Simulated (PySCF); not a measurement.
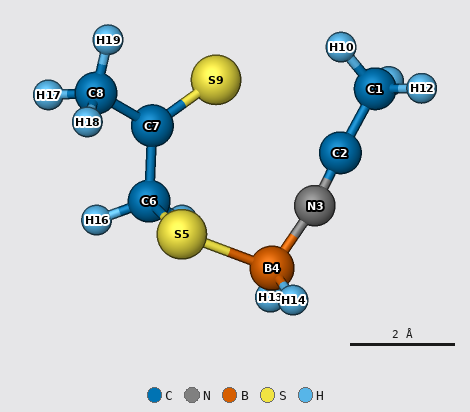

Fig. 1: The structure as given in the input (ball-and-stick view, seen on its broad side; atoms are numbered from 1 in the order of the input).

## C₅H₁₀BNS₂: NMR shielding calculation

The run: NMR shielding calculation of C₅H₁₀BNS₂, SMILES CC#[N+][BH2-]SCC(C)=S. Method and program: GIAO PBE0/pcSseg-1 NMR shielding, non-relativistic, gas phase (PySCF 2.14.0).

The geometry comes from this level: GFN2-xTB. It belongs to a series of runs on one base structure; here: H on C replaced by C(S)CH3. Figures and captions count atoms from 1; the log counts them from 0 in places.

Output:
```
coarse grid: 17032 points
cycle   1  E = -1071.7008971721  dE =  1.163e+00  |g| = 5.101e-01  |ddm| = 4.010e+00
cycle   2  E = -1071.5668429396  dE =  1.341e-01  |g| = 9.511e-01  |ddm| = 1.351e+00
cycle   3  E = -1071.7748826785  dE = -2.080e-01  |g| = 1.739e-01  |ddm| = 7.592e-01
cycle   4  E = -1071.7808675902  dE = -5.985e-03  |g| = 6.338e-02  |ddm| = 1.602e-01
cycle   5  E = -1071.7814580894  dE = -5.905e-04  |g| = 3.252e-02  |ddm| = 7.072e-02
cycle   6  E = -1071.7817330525  dE = -2.750e-04  |g| = 6.171e-03  |ddm| = 4.103e-02
cycle   7  E = -1071.7817430033  dE = -9.951e-06  |g| = 2.135e-03  |ddm| = 9.236e-03
final grid: 155456 points
cycle   8  E = -1071.8369187222  dE = -3.985e-05  |g| = 1.171e-02  |ddm| = 4.107e-02
cycle   9  E = -1071.8368473874  dE =  7.133e-05  |g| = 1.994e-02  |ddm| = 3.118e-02
cycle  10  E = -1071.8369507001  dE = -1.033e-04  |g| = 3.665e-03  |ddm| = 2.377e-02
cycle  11  E = -1071.8369542431  dE = -3.543e-06  |g| = 5.763e-04  |ddm| = 3.879e-03
cycle  12  E = -1071.8369542984  dE = -5.538e-08  |g| = 3.241e-04  |ddm| = 6.466e-04
cycle  13  E = -1071.8369543211  dE = -2.270e-08  |g| = 5.684e-05  |ddm| = 2.391e-04
cycle  14  E = -1071.8369543219  dE = -7.269e-10  |g| = 2.249e-05  |ddm| = 1.015e-04
```

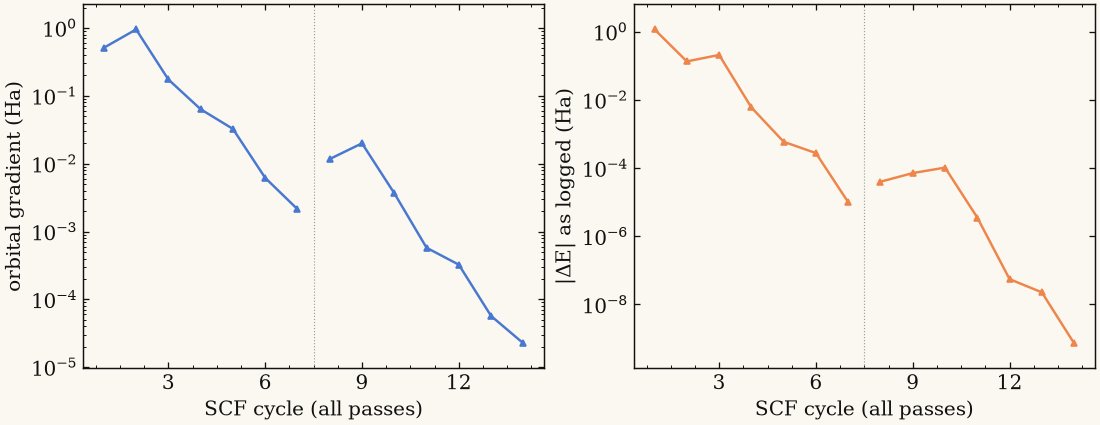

Fig. 2: Convergence of the self-consistent field: orbital gradient and size of the energy change against the SCF cycle. The dotted line marks the change from a coarse to the final integration grid. The first 7 cycles use a coarse grid, the final grid takes over at cycle 8, and the field converges after 14 cycles in all.

```
converged SCF energy = -1071.8369543219

GIAO shielding tensors (ppm)
atom      isotropic    diamagn.    paramagn.     s11        s22        s33       span
  0 C      182.865     249.862     -66.997    173.256    177.282    198.056     24.799
  1 C       62.165     272.236    -210.072    -28.232    -19.020    233.747    261.979
  2 N       47.210     332.029    -284.819   -107.691    -69.898    319.221    426.912
  3 B      125.144     191.620     -66.476    116.644    122.875    135.911     19.268
  4 S      506.505    1059.508    -553.002    332.876    493.195    693.444    360.568
  5 C      127.594     253.516    -125.921    105.878    129.887    147.019     41.141
  6 C      -83.896     262.198    -346.094   -251.392   -150.808    150.511    401.903
  7 C      143.962     248.370    -104.408    120.670    128.625    182.591     61.921
  8 S     -234.700    1063.192   -1297.892  -1053.059   -183.089    532.047   1585.106
  9 H       28.518      30.717      -2.200     22.655     28.857     34.042     11.387
 10 H       28.980      27.814       1.166     24.876     26.789     35.277     10.401
 11 H       29.521      24.342       5.178     24.406     26.800     37.355     12.949
 12 H       28.776      30.525      -1.749     24.801     29.323     32.203      7.402
 13 H       29.132      29.451      -0.319     24.510     29.020     33.865      9.355
 14 H       28.001      33.495      -5.494     26.046     26.595     31.362      5.316
 15 H       27.538      32.855      -5.316     24.275     25.375     32.965      8.690
 16 H       29.028      28.204       0.824     25.526     27.534     34.024      8.498
 17 H       28.065      30.325      -2.260     23.905     29.194     31.096      7.191
 18 H       28.756      30.371      -1.615     25.103     28.826     32.338      7.235
```

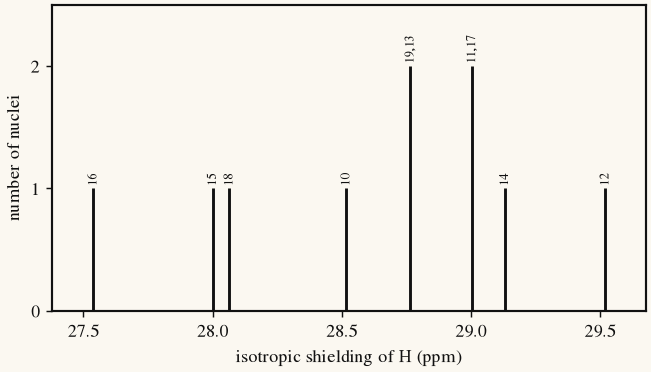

Fig. 3: Isotropic shieldings of the hydrogen nuclei in this fixed geometry, labelled by atom number; shielding grows to the right, so chemical shift grows to the left. The least shielded is H16 (27.5 ppm), the most shielded H12 (29.5 ppm).

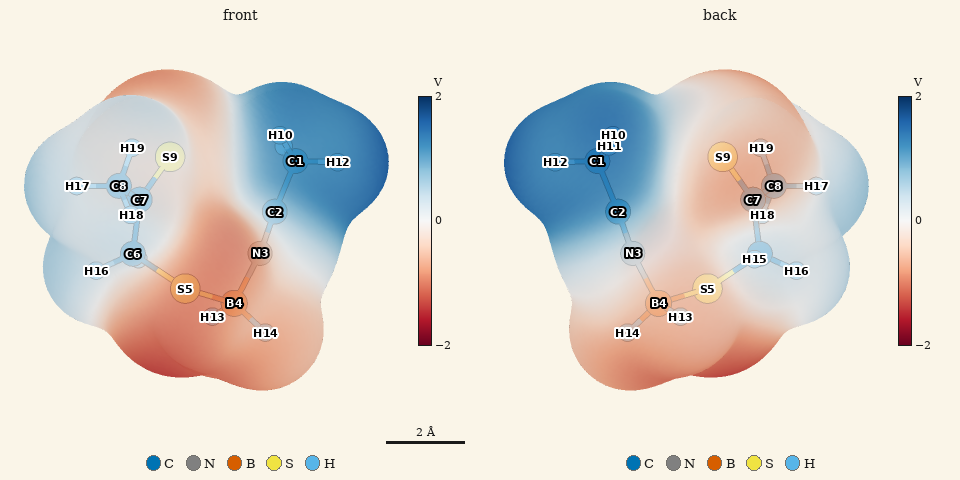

Fig. 4: The electrostatic potential painted on the density surface at 0.001 e/bohr³, seen at a tilt and from behind; red is negative and blue positive. Its dipole moment is 4.56 D.

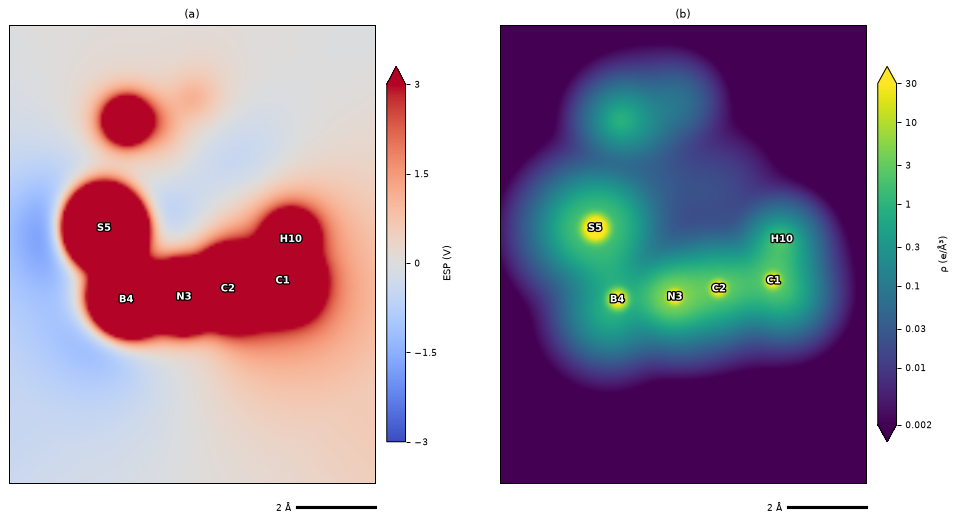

Fig. 5: (a) electrostatic potential; (b) electron density on the plane of atoms N3, B4 and S5. The section cuts through C, N, B, S and H sites. C–N (1.15 Å): ρ is about 3.4 e/Å³ halfway. B–N (1.48 Å): ρ is about 1.5 e/Å³ halfway. B–S (1.93 Å): ρ at the midpoint is about 0.99 e/Å³, with its minimum of 0.82 e/Å³ about 0.6 Å from B. C–H (1.09 Å): ρ is about 2 e/Å³ halfway.

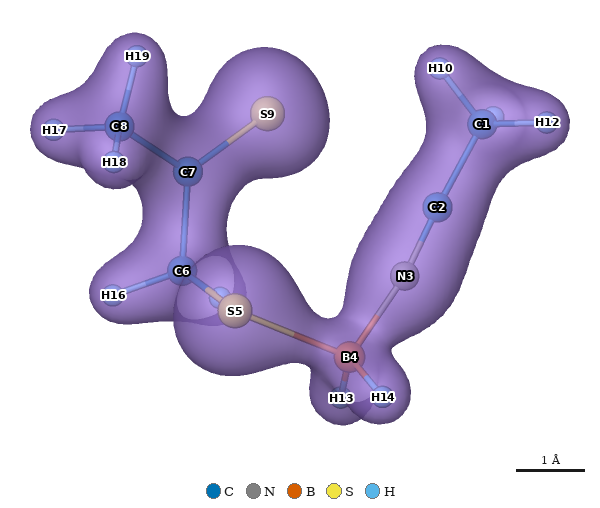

Fig. 6: Isosurface of the electron density at 0.6 e/Å³ (purple), seen face on. At this value the surface is in one piece. On the grid the lowest density along these lines, outside the cores, is 3.2 e/Å³ (C–N, 1.15 Å), 1.9 e/Å³ (C–C, 1.42 Å), 1.1 e/Å³ (B–N, 1.48 Å) and 1.5 e/Å³ (C–S, 1.64 Å).

The run was set up as follows.

Input:
```
{"job": {"kind": "nmr", "xc": "PBE0", "basis": "pcSseg-1"}, "charge": 0, "multiplicity": 1}
C     -2.871592     1.416769     0.128944
C     -2.156423     0.283773    -0.348894
N     -1.624194    -0.644215    -0.769953
B     -0.756299    -1.748101    -1.223768
S      1.010762    -0.986102    -1.298192
C      1.491882    -0.894577     0.488845
C      1.408233     0.548287     0.784261
C      2.550258     1.392952     0.342720
S      0.105520     1.206865     1.521375
H     -2.203895     2.277928     0.158806
H     -3.224970     1.218845     1.140703
H     -3.716954     1.626418    -0.526672
H     -0.800791    -2.614951    -0.417763
H     -1.068183    -2.041221    -2.326040
H      0.795414    -1.494567     1.068585
H      2.506903    -1.283363     0.564747
H      3.422130     1.170094     0.960889
H      2.808713     1.154783    -0.688529
H      2.313683     2.449962     0.432472
```

The first line tells a small driver script what to run in PySCF; the rest is the geometry in Å.

Launched with:
```bash
OMP_NUM_THREADS=1 python <driver script> task.json out
```

Key numbers:

| quantity | value |
| --- | --- |
| outcome | converged |
| total energy | −1071.836954 hartree |
| HOMO | −6.03 eV |
| LUMO | −1.98 eV |
| dipole moment | 4.56 D |
| isotropic shielding, C | −83.9 to 182.9 ppm |
| isotropic shielding, N | 47.2 ppm |
| isotropic shielding, B | 125.1 ppm |
| isotropic shielding, S | −234.7 to 506.5 ppm |
| isotropic shielding, H | 27.5 to 29.5 ppm |
| hardware | 1 CPU thread, shared host |
| wall time | 1.8 min |
| peak memory | 1 GiB |

Hardware: one thread of Arm Neoverse N1. The machine was shared with other jobs.
